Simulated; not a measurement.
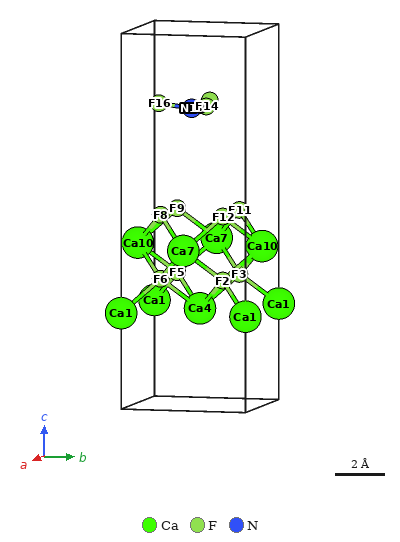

Figure 1. The input geometry (ball-and-stick view of the cell of the calculation, with the vacuum cut short, seen slightly off an axis; atoms are numbered from 1 in the order of the input).

## Run report: Ca₄NF₁₁, molecular dynamics (part 1 of 2)

System: Ca₄NF₁₁ (slab, 16 atoms in the cell).
Method: DFT LDA, scalar-relativistic, plane waves, PAW, PAW set soft_1, no spin polarisation.

The structure derives from an entry of the Crystallography Open Database. One setting was made poor on purpose. The input holds or restrains some coordinates. It belongs to a series of runs on one base structure; here: dynamics from the start. Figures and captions count atoms from 1; the log counts them from 0 in places.

Input:
```yaml
crystal:
  lattice:
    - [5.3604, 0.0, 0.0]
    - [0.0, 5.3604, 0.0]
    - [0.0, 0.0, 17.0203]
  atoms:
    - { symbol: Ca, position: [0.0, 0.0, 0.0587534] }
    - { symbol: F, position: [0.75, 0.75, 0.1374888] }
    - { symbol: F, position: [0.25, 0.75, 0.1374888] }
    - { symbol: Ca, position: [0.5, 0.5, 0.0587534] }
    - { symbol: F, position: [0.25, 0.25, 0.1374888] }
    - { symbol: F, position: [0.75, 0.25, 0.1374888] }
    - { symbol: Ca, position: [0.0, 0.5, 0.2162242] }
    - { symbol: F, position: [0.75, 0.25, 0.2949595] }
    - { symbol: F, position: [0.25, 0.25, 0.2949595] }
    - { symbol: Ca, position: [0.5, 0.0, 0.2162242] }
    - { symbol: F, position: [0.25, 0.75, 0.2949595] }
    - { symbol: F, position: [0.75, 0.75, 0.2949595] }
    - { symbol: "N", position: [0.7591745, 0.5025107, 0.5594159] }
    - { symbol: F, position: [0.9502035, 0.6722988, 0.5714897] }
    - { symbol: F, position: [0.5166235, 0.5830478, 0.5714897] }
    - { symbol: F, position: [0.8106965, 0.2521856, 0.5714897] }
basis:
  ecutwfc: 420.0
kpoints:
  mp_grid: { grid: [2, 2, 1] }
hamiltonian:
  xc: lda
  pseudopotentials: { kind: paw, paw: { folder: soft_1 } }
scf:
  occupations: { method: fermi_dirac, width: 0.02 }
  lower_state_search: "off"
  max_iter: 65
md:
  timestep: 3
  n_steps: 80
  ensemble: nve
  initial_velocities: zero
  seed: 632266
  initial_site_velocities:
    - { site: 12, velocity: [0.01783, 0.0, -0.048989] }
    - { site: 13, velocity: [0.01783, 0.0, -0.048989] }
    - { site: 14, velocity: [0.01783, 0.0, -0.048989] }
    - { site: 15, velocity: [0.01783, 0.0, -0.048989] }
  constraints: [{ sites: [0, 3] }]
```

Hardware: 1 thread of Intel Xeon @ 2.50GHz (Skylake/Cascade Lake), 64 GiB of memory available, shared host.

Launched with:
```bash
dft run input.yaml --threads 1 --pin off --max-ram 3072MiB --backend cpu --events-out ev --progress --plain --runs-dir out
```

Log:
```
Warning: md: disabling space-group detection — thermal motion breaks the input geometry's symmetry, so no spatial operation reduces the k-mesh or symmetrises the density; time reversal is kept, so that k and −k are solved as one point where they differ and the mesh holds both, and exact exchange and, on two spinor components, a DFT+U term hold to it where the run has them: on two components no moment then forms, and a state that bears one, which a typed moment (crystal.atoms[].spin; refused beside efield: under a hybrid functional) reaches, can lie lower, under hf by electronvolts; crystal.symmetry.detect: false (a key that needs symmetry detection or time reversal refuses this as the deck is read) with time_reversal: false beside it drops time reversal too
Warning: [file] the record states the generating functional pbe (its physics header spells it `PBE`), which answers neither for hamiltonian.xc's functional nor for the lda family's — results may be inconsistent (PPs are generated against a specific XC)
Warning: [file] the record states the generating functional pbe (its physics header spells it `PBE`), which answers neither for hamiltonian.xc's functional nor for the lda family's — results may be inconsistent (PPs are generated against a specific XC)
Warning: [file] the record states the generating functional pbe (its physics header spells it `PBE`), which answers neither for hamiltonian.xc's functional nor for the lda family's — results may be inconsistent (PPs are generated against a specific XC)
Engine: dft, x86_64-unknown-linux-gnu
Pseudopotentials: kind: paw
Pseudopotential: Ca, paw, valence charge 10, recommended cutoff 420 eV (normal), [file]
Pseudopotential: F, paw, valence charge 7, recommended cutoff 420 eV (normal), [file]
Pseudopotential: N, paw, valence charge 5, recommended cutoff 420 eV (normal), [file]
Functional definition: SPW92
  exchange = slater_x
  correlation = pw_c
Crystal: 16 atoms, lattice volume = 489.059 Å³
Basis set: ecut = 420 eV, 9489 PW (Γ)
Bands: 77, of which v1, the nominal top of the filled ones, is band 61 counted from 1 (60 counted from 0)
Symmetry: 1 space group operations
k-points: 4
Non-local potential: Ca, projectors of the file, l = 0: 3, l = 1: 2, l = 2: 2
Non-local potential: F, projectors of the file, l = 0: 2, l = 1: 2, l = 2: 1
Non-local potential: N, projectors of the file, l = 0: 2, l = 1: 2, l = 2: 1
PAW form: soft (Blöchl's): semilocal exchange-correlation on the pseudo side does not see the compensation charge
PAW frozen core: Ca, regenerated for the run's functional, and the local potential with it (the file was generated under x = pbe(κ = 0.804, μ = 0.2195149727645171), c = pbe(β = 0.06672455060314922))
PAW frozen core: F, regenerated for the run's functional, and the local potential with it (the file was generated under x = pbe(κ = 0.804, μ = 0.2195149727645171), c = pbe(β = 0.06672455060314922))
PAW frozen core: N, regenerated for the run's functional, and the local potential with it (the file was generated under x = pbe(κ = 0.804, μ = 0.2195149727645171), c = pbe(β = 0.06672455060314922))
PAW one-centre angular grid: Ca, 110 points (default); XC on 64 Gauss nodes
PAW one-centre angular grid: F, 110 points (default); XC on 64 Gauss nodes
PAW one-centre angular grid: N, 110 points (default); XC on 64 Gauss nodes
Initial wavefunctions: pseudopotential atomic-orbital guess
Functional: x = slater, c = lda
SCF iter   1: F=—  HF=-16215.131538 eV  |F-HF|=—  |Δ(HF+E_count)|=         —  Δρ=7.90e-2  dr2=5.86e1  ethr=3.10e-3  ⟨swp⟩=11.2  Hψ=1676  notcnv=0  defer=4
preconditioner: auto → Resta (q_TF=auto, 2.165 Å⁻¹)  ε∞=2.2  [insulator: Δε(μ)=0.637 eV  Ē_g=14.836 eV  σ=0.020 eV  W_gap=1.00  n_scr=74 (ndim 8)  ℏωp=16.1 eV  f_vac=0.470  D(μ)=0.00/eV (n_scr^D=0)  ε∞_Penn≈2.2  vacuum switching on, ρ_ref=1.6e-2 e/Å³]
SCF iter   2: F=—  HF=-16214.695003 eV  |F-HF|=—  |Δ(HF+E_count)|=   4.37e-1  Δρ=1.86e-1  dr2=8.03e2  ethr=3.10e-3  ⟨swp⟩=4.5  Hψ=777  notcnv=0  defer=37  recentre
preconditioner: auto → LDOS  [insulator: Δε(μ)=0.077 eV  Ē_g=9.868 eV  σ=0.020 eV  W_gap=0.51  n_scr=74 (ndim 8)  ℏωp=15.8 eV  f_vac=0.505  D(μ)=19.36/eV (n_scr^D=162)  ε∞_Penn≈3.5  β→1.0]
SCF iter   3: F=—  HF=-16210.199217 eV  |F-HF|=—  |Δ(HF+E_count)|=    4.50e0  Δρ=5.93e-2  dr2=4.50e1  ethr=3.10e-3  ⟨swp⟩=4.0  Hψ=777  notcnv=0  defer=14
SCF iter   4: F=—  HF=-16204.015533 eV  |F-HF|=—  |Δ(HF+E_count)|=    6.18e0  Δρ=4.18e-2  dr2=3.09e1  ethr=3.10e-3  ⟨swp⟩=3.5  Hψ=523  notcnv=0  defer=35
SCF iter   5: F=—  HF=-16201.529308 eV  |F-HF|=—  |Δ(HF+E_count)|=    2.49e0  Δρ=6.73e-2  dr2=5.77e1  ethr=3.10e-3  ⟨swp⟩=4.5  Hψ=551  notcnv=0  defer=38
SCF iter   6: F=—  HF=-16199.663775 eV  |F-HF|=—  |Δ(HF+E_count)|=    1.87e0  Δρ=2.46e-2  dr2=1.84e1  ethr=3.10e-3  ⟨swp⟩=3.0  Hψ=398  notcnv=0  defer=35
SCF iter   7: F=—  HF=-16199.547113 eV  |F-HF|=—  |Δ(HF+E_count)|=   1.17e-1  Δρ=4.32e-2  dr2=2.84e1  ethr=3.10e-3  ⟨swp⟩=2.5  Hψ=390  notcnv=0  defer=35
SCF iter   8: F=—  HF=-16198.269830 eV  |F-HF|=—  |Δ(HF+E_count)|=    1.28e0  Δρ=8.52e-3  dr2=4.33e-1  ethr=3.10e-3  ⟨swp⟩=3.2  Hψ=414  notcnv=0  defer=31
SCF iter   9: F=—  HF=-16198.403696 eV  |F-HF|=—  |Δ(HF+E_count)|=   1.34e-1  Δρ=4.98e-2  dr2=3.28e1  ethr=3.55e-4  ⟨swp⟩=3.0  Hψ=464  notcnv=0  defer=31  recentre
SCF iter  10: F=—  HF=-16198.914896 eV  |F-HF|=—  |Δ(HF+E_count)|=   5.11e-1  Δρ=5.78e-2  dr2=4.09e1  ethr=3.55e-4  ⟨swp⟩=2.5  Hψ=401  notcnv=0  defer=35
SCF iter  11: F=—  HF=-16199.229145 eV  |F-HF|=—  |Δ(HF+E_count)|=   3.14e-1  Δρ=5.89e-2  dr2=4.11e1  ethr=3.55e-4  ⟨swp⟩=2.0  Hψ=305  notcnv=0  defer=35
SCF iter  12: F=—  HF=-16199.103224 eV  |F-HF|=—  |Δ(HF+E_count)|=   1.26e-1  Δρ=5.46e-2  dr2=4.04e1  ethr=3.55e-4  ⟨swp⟩=2.5  Hψ=401  notcnv=0  defer=31
SCF iter  13: F=—  HF=-16198.924221 eV  |F-HF|=—  |Δ(HF+E_count)|=   1.79e-1  Δρ=5.38e-2  dr2=4.07e1  ethr=3.55e-4  ⟨swp⟩=1.0  Hψ=277  notcnv=0  defer=31
SCF iter  14: F=—  HF=-16198.934468 eV  |F-HF|=—  |Δ(HF+E_count)|=   1.02e-2  Δρ=5.48e-2  dr2=4.08e1  ethr=3.55e-4  ⟨swp⟩=2.0  Hψ=289  notcnv=0  defer=31
SCF iter  15: F=—  HF=-16198.803537 eV  |F-HF|=—  |Δ(HF+E_count)|=   1.31e-1  Δρ=5.50e-2  dr2=4.05e1  ethr=3.55e-4  ⟨swp⟩=1.0  Hψ=356  notcnv=0  defer=31
SCF iter  16: F=—  HF=-16198.409263 eV  |F-HF|=—  |Δ(HF+E_count)|=   3.94e-1  Δρ=4.25e-2  dr2=2.28e1  ethr=3.55e-4  ⟨swp⟩=1.0  Hψ=277  notcnv=0  defer=31
SCF iter  17: F=—  HF=-16198.266831 eV  |F-HF|=—  |Δ(HF+E_count)|=   1.42e-1  Δρ=8.59e-3  dr2=1.86e0  ethr=3.55e-4  ⟨swp⟩=2.0  Hψ=374  notcnv=0  defer=31
SCF iter  18: F=—  HF=-16198.310366 eV  |F-HF|=—  |Δ(HF+E_count)|=   4.35e-2  Δρ=2.00e-2  dr2=7.27e0  ethr=3.55e-4  ⟨swp⟩=1.2  Hψ=278  notcnv=0  defer=31  recentre
SCF iter  19: F=—  HF=-16198.280962 eV  |F-HF|=—  |Δ(HF+E_count)|=   2.94e-2  Δρ=9.27e-3  dr2=2.39e0  ethr=3.55e-4  ⟨swp⟩=2.0  Hψ=360  notcnv=0  defer=31
SCF iter  20: F=—  HF=-16198.268790 eV  |F-HF|=—  |Δ(HF+E_count)|=   1.22e-2  Δρ=4.34e-3  dr2=4.45e-1  ethr=3.55e-4  ⟨swp⟩=1.0  Hψ=277  notcnv=0  defer=31
SCF iter  21: F=—  HF=-16198.261206 eV  |F-HF|=—  |Δ(HF+E_count)|=   7.58e-3  Δρ=4.48e-3  dr2=2.65e-1  ethr=3.55e-4  ⟨swp⟩=1.0  Hψ=277  notcnv=0  defer=31
SCF iter  22: F=—  HF=-16198.246881 eV  |F-HF|=—  |Δ(HF+E_count)|=   1.43e-2  Δρ=4.19e-3  dr2=2.39e-1  ethr=2.17e-4  ⟨swp⟩=1.0  Hψ=277  notcnv=0  defer=31
SCF iter  23: F=—  HF=-16198.237006 eV  |F-HF|=—  |Δ(HF+E_count)|=   9.87e-3  Δρ=4.16e-3  dr2=3.38e-1  ethr=1.96e-4  ⟨swp⟩=1.0  Hψ=356  notcnv=0  defer=31
SCF iter  24: F=—  HF=-16198.230452 eV  |F-HF|=—  |Δ(HF+E_count)|=   6.55e-3  Δρ=4.13e-3  dr2=3.42e-1  ethr=1.96e-4  ⟨swp⟩=1.0  Hψ=273  notcnv=0  defer=31
SCF iter  25: F=—  HF=-16198.224114 eV  |F-HF|=—  |Δ(HF+E_count)|=   6.34e-3  Δρ=2.95e-3  dr2=9.75e-2  ethr=1.96e-4  ⟨swp⟩=1.0  Hψ=273  notcnv=0  defer=31
SCF iter  26: F=—  HF=-16198.267386 eV  |F-HF|=—  |Δ(HF+E_count)|=   4.33e-2  Δρ=2.85e-2  dr2=1.08e1  ethr=8.00e-5  ⟨swp⟩=1.2  Hψ=274  notcnv=0  defer=31  recentre
SCF iter  27: F=—  HF=-16198.226463 eV  |F-HF|=—  |Δ(HF+E_count)|=   4.09e-2  Δρ=3.44e-3  dr2=1.56e-1  ethr=8.00e-5  ⟨swp⟩=1.0  Hψ=356  notcnv=0  defer=31
SCF iter  28: F=—  HF=-16198.224402 eV  |F-HF|=—  |Δ(HF+E_count)|=   2.06e-3  Δρ=4.44e-3  dr2=2.34e-1  ethr=8.00e-5  ⟨swp⟩=1.0  Hψ=277  notcnv=0  defer=31
[...]
Mixer restart at iter 36: flushing history
  greatest PAW one-centre occupation: 0.996 electrons in one spin orbital (limit 2), on the Ca atom at site 6 (counted from 0), in its partial waves of l = 0
NSCF: frozen V_eff on 4 k-points
md step     0: t =     0.00 fs  T =  5526.0 K  F+E_penalty+E_count = -16198.22344591 eV  E_kin = 10.000070 eV  conserved = -16188.22337631 eV  (43 SCF iters)
Initial density: handed on by an earlier stage of this run
Initial wavefunctions: those handed on with the density
preconditioner: auto → LDOS  [insulator: Δε(μ)=0.192 eV  Ē_g=13.678 eV  σ=0.020 eV  W_gap=0.98  n_scr=74 (ndim 8)  ℏωp=17.4 eV  f_vac=0.492  D(μ)=0.85/eV (n_scr^D=2)  ε∞_Penn≈2.6  β→1.0]
Mixer restart at iter 36: flushing history
md step     1: t =     3.00 fs  T =  5721.6 K  F+E_penalty+E_count = -16198.57595244 eV  E_kin = 10.354098 eV  conserved = -16188.22185486 eV  (41 SCF iters)
[... from here on the SCF iterations and repeated set-up lines of each step are left out, up to the last step ...]
md step     2: t =     6.00 fs  T =  6263.6 K  F+E_penalty+E_count = -16199.58274887 eV  E_kin = 11.334844 eV  conserved = -16188.24790460 eV  (42 SCF iters)
md step     3: t =     9.00 fs  T =  6949.3 K  F+E_penalty+E_count = -16200.87529737 eV  E_kin = 12.575647 eV  conserved = -16188.29965081 eV  (30 SCF iters)
md step     4: t =    12.00 fs  T =  7412.7 K  F+E_penalty+E_count = -16201.73346721 eV  E_kin = 13.414272 eV  conserved = -16188.31919525 eV  (20 SCF iters)
md step     5: t =    15.00 fs  T =  7536.5 K  F+E_penalty+E_count = -16201.92127838 eV  E_kin = 13.638320 eV  conserved = -16188.28295865 eV  (23 SCF iters)
md step     6: t =    18.00 fs  T =  7560.9 K  F+E_penalty+E_count = -16201.93610519 eV  E_kin = 13.682440 eV  conserved = -16188.25366522 eV  (16 SCF iters)
md step     7: t =    21.00 fs  T =  7732.7 K  F+E_penalty+E_count = -16202.24246332 eV  E_kin = 13.993462 eV  conserved = -16188.24900105 eV  (16 SCF iters)
md step     8: t =    24.00 fs  T =  8105.2 K  F+E_penalty+E_count = -16202.93984635 eV  E_kin = 14.667553 eV  conserved = -16188.27229348 eV  (15 SCF iters)
md step     9: t =    27.00 fs  T =  8473.7 K  F+E_penalty+E_count = -16203.66931251 eV  E_kin = 15.334402 eV  conserved = -16188.33491031 eV  (13 SCF iters)
md step    10: t =    30.00 fs  T =  8546.0 K  F+E_penalty+E_count = -16203.76875951 eV  E_kin = 15.465189 eV  conserved = -16188.30357024 eV  (21 SCF iters)
md step    11: t =    33.00 fs  T =  8553.7 K  F+E_penalty+E_count = -16203.72274753 eV  E_kin = 15.479063 eV  conserved = -16188.24368405 eV  (24 SCF iters)
md step    12: t =    36.00 fs  T =  8780.7 K  F+E_penalty+E_count = -16204.19294918 eV  E_kin = 15.889828 eV  conserved = -16188.30312135 eV  (14 SCF iters)
md step    13: t =    39.00 fs  T =  8885.3 K  F+E_penalty+E_count = -16204.39640351 eV  E_kin = 16.079220 eV  conserved = -16188.31718348 eV  (17 SCF iters)
md step    14: t =    42.00 fs  T =  8645.3 K  F+E_penalty+E_count = -16203.93714530 eV  E_kin = 15.644917 eV  conserved = -16188.29222812 eV  (16 SCF iters)
md step    15: t =    45.00 fs  T =  8152.9 K  F+E_penalty+E_count = -16203.02977231 eV  E_kin = 14.753887 eV  conserved = -16188.27588525 eV  (10 SCF iters)
md step    16: t =    48.00 fs  T =  7578.8 K  F+E_penalty+E_count = -16201.97254642 eV  E_kin = 13.714898 eV  conserved = -16188.25764857 eV  (11 SCF iters)
md step    17: t =    51.00 fs  T =  7058.9 K  F+E_penalty+E_count = -16201.02631698 eV  E_kin = 12.774102 eV  conserved = -16188.25221499 eV  (12 SCF iters)
md step    18: t =    54.00 fs  T =  6661.9 K  F+E_penalty+E_count = -16200.30950071 eV  E_kin = 12.055627 eV  conserved = -16188.25387378 eV  (11 SCF iters)
md step    19: t =    57.00 fs  T =  6399.2 K  F+E_penalty+E_count = -16199.83924393 eV  E_kin = 11.580229 eV  conserved = -16188.25901489 eV  (11 SCF iters)
md step    20: t =    60.00 fs  T =  6236.1 K  F+E_penalty+E_count = -16199.56053537 eV  E_kin = 11.285066 eV  conserved = -16188.27546916 eV  (11 SCF iters)
md step    21: t =    63.00 fs  T =  6040.0 K  F+E_penalty+E_count = -16199.23851479 eV  E_kin = 10.930307 eV  conserved = -16188.30820767 eV  (10 SCF iters)
md step    22: t =    66.00 fs  T =  5612.5 K  F+E_penalty+E_count = -16198.46725947 eV  E_kin = 10.156600 eV  conserved = -16188.31065925 eV  (10 SCF iters)
md step    23: t =    69.00 fs  T =  4957.4 K  F+E_penalty+E_count = -16197.25394637 eV  E_kin = 8.971186 eV  conserved = -16188.28276006 eV  (10 SCF iters)
md step    24: t =    72.00 fs  T =  4328.9 K  F+E_penalty+E_count = -16196.09722213 eV  E_kin = 7.833748 eV  conserved = -16188.26347405 eV  (9 SCF iters)
md step    25: t =    75.00 fs  T =  3925.2 K  F+E_penalty+E_count = -16195.36572921 eV  E_kin = 7.103183 eV  conserved = -16188.26254665 eV  (9 SCF iters)
md step    26: t =    78.00 fs  T =  4035.6 K  F+E_penalty+E_count = -16195.44914716 eV  E_kin = 7.302960 eV  conserved = -16188.14618704 eV  (9 SCF iters)
md step    27: t =    81.00 fs  T =  5075.8 K  F+E_penalty+E_count = -16197.54515291 eV  E_kin = 9.185385 eV  conserved = -16188.35976838 eV  (9 SCF iters)
md step    28: t =    84.00 fs  T =  6047.9 K  F+E_penalty+E_count = -16199.33578217 eV  E_kin = 10.944453 eV  conserved = -16188.39132953 eV  (9 SCF iters)
md step    29: t =    87.00 fs  T =  6472.9 K  F+E_penalty+E_count = -16199.99569006 eV  E_kin = 11.713553 eV  conserved = -16188.28213712 eV  (10 SCF iters)
md step    30: t =    90.00 fs  T =  6935.4 K  F+E_penalty+E_count = -16200.82494701 eV  E_kin = 12.550616 eV  conserved = -16188.27433087 eV  (11 SCF iters)
md step    31: t =    93.00 fs  T =  7575.3 K  F+E_penalty+E_count = -16201.99055867 eV  E_kin = 13.708480 eV  conserved = -16188.28207835 eV  (10 SCF iters)
md step    32: t =    96.00 fs  T =  8252.5 K  F+E_penalty+E_count = -16203.23281871 eV  E_kin = 14.934082 eV  conserved = -16188.29873636 eV  (10 SCF iters)
md step    33: t =    99.00 fs  T =  8746.0 K  F+E_penalty+E_count = -16204.16194299 eV  E_kin = 15.827041 eV  conserved = -16188.33490188 eV  (9 SCF iters)
md step    34: t =   102.00 fs  T =  8845.9 K  F+E_penalty+E_count = -16204.31507571 eV  E_kin = 16.007969 eV  conserved = -16188.30710704 eV  (9 SCF iters)
md step    35: t =   105.00 fs  T =  8780.6 K  F+E_penalty+E_count = -16204.15158626 eV  E_kin = 15.889726 eV  conserved = -16188.26186008 eV  (10 SCF iters)
md step    36: t =   108.00 fs  T =  8822.3 K  F+E_penalty+E_count = -16204.25417220 eV  E_kin = 15.965268 eV  conserved = -16188.28890424 eV  (10 SCF iters)
md step    37: t =   111.00 fs  T =  8842.3 K  F+E_penalty+E_count = -16204.28877612 eV  E_kin = 16.001384 eV  conserved = -16188.28739237 eV  (9 SCF iters)
md step    38: t =   114.00 fs  T =  8756.6 K  F+E_penalty+E_count = -16204.13230454 eV  E_kin = 15.846211 eV  conserved = -16188.28609305 eV  (9 SCF iters)
md step    39: t =   117.00 fs  T =  8556.3 K  F+E_penalty+E_count = -16203.75897955 eV  E_kin = 15.483757 eV  conserved = -16188.27522239 eV  (9 SCF iters)
md step    40: t =   120.00 fs  T =  8319.1 K  F+E_penalty+E_count = -16203.31010487 eV  E_kin = 15.054615 eV  conserved = -16188.25549035 eV  (19 SCF iters)
md step    41: t =   123.00 fs  T =  8127.5 K  F+E_penalty+E_count = -16202.96425224 eV  E_kin = 14.707790 eV  conserved = -16188.25646248 eV  (20 SCF iters)
md step    42: t =   126.00 fs  T =  7994.3 K  F+E_penalty+E_count = -16202.72760444 eV  E_kin = 14.466858 eV  conserved = -16188.26074643 eV  (23 SCF iters)
md step    43: t =   129.00 fs  T =  7893.5 K  F+E_penalty+E_count = -16202.55211526 eV  E_kin = 14.284366 eV  conserved = -16188.26774976 eV  (18 SCF iters)
md step    44: t =   132.00 fs  T =  7778.2 K  F+E_penalty+E_count = -16202.35290234 eV  E_kin = 14.075681 eV  conserved = -16188.27722145 eV  (18 SCF iters)
md step    45: t =   135.00 fs  T =  7588.1 K  F+E_penalty+E_count = -16202.01614495 eV  E_kin = 13.731704 eV  conserved = -16188.28444123 eV  (22 SCF iters)
md step    46: t =   138.00 fs  T =  7286.2 K  F+E_penalty+E_count = -16201.46725902 eV  E_kin = 13.185457 eV  conserved = -16188.28180239 eV  (21 SCF iters)
md step    47: t =   141.00 fs  T =  6913.8 K  F+E_penalty+E_count = -16200.77964261 eV  E_kin = 12.511503 eV  conserved = -16188.26813948 eV  (19 SCF iters)
md step    48: t =   144.00 fs  T =  6557.7 K  F+E_penalty+E_count = -16200.13101354 eV  E_kin = 11.867001 eV  conserved = -16188.26401239 eV  (24 SCF iters)
md step    49: t =   147.00 fs  T =  6324.6 K  F+E_penalty+E_count = -16199.69665083 eV  E_kin = 11.445219 eV  conserved = -16188.25143168 eV  (25 SCF iters)
md step    50: t =   150.00 fs  T =  6305.4 K  F+E_penalty+E_count = -16199.67665323 eV  E_kin = 11.410526 eV  conserved = -16188.26612770 eV  (21 SCF iters)
md step    51: t =   153.00 fs  T =  6417.1 K  F+E_penalty+E_count = -16199.91014589 eV  E_kin = 11.612690 eV  conserved = -16188.29745555 eV  (22 SCF iters)
md step    52: t =   156.00 fs  T =  6442.0 K  F+E_penalty+E_count = -16199.96605098 eV  E_kin = 11.657641 eV  conserved = -16188.30841027 eV  (22 SCF iters)
md step    53: t =   159.00 fs  T =  6313.0 K  F+E_penalty+E_count = -16199.70284696 eV  E_kin = 11.424250 eV  conserved = -16188.27859656 eV  (24 SCF iters)
md step    54: t =   162.00 fs  T =  6216.2 K  F+E_penalty+E_count = -16199.50711444 eV  E_kin = 11.249013 eV  conserved = -16188.25810122 eV  (18 SCF iters)
md step    55: t =   165.00 fs  T =  6303.7 K  F+E_penalty+E_count = -16199.67180431 eV  E_kin = 11.407474 eV  conserved = -16188.26433058 eV  (19 SCF iters)
md step    56: t =   168.00 fs  T =  6539.1 K  F+E_penalty+E_count = -16200.11259897 eV  E_kin = 11.833342 eV  conserved = -16188.27925718 eV  (16 SCF iters)
md step    57: t =   171.00 fs  T =  6785.9 K  F+E_penalty+E_count = -16200.57785946 eV  E_kin = 12.279973 eV  conserved = -16188.29788648 eV  (17 SCF iters)
md step    58: t =   174.00 fs  T =  6906.5 K  F+E_penalty+E_count = -16200.79803818 eV  E_kin = 12.498354 eV  conserved = -16188.29968432 eV  (19 SCF iters)
```

The LDA dynamics run behind this (16 atoms in its input) took 17 min of wall time on one thread of Intel Xeon Platinum 8259CL (Skylake/Cascade Lake). The machine was shared, and the program was a development build.
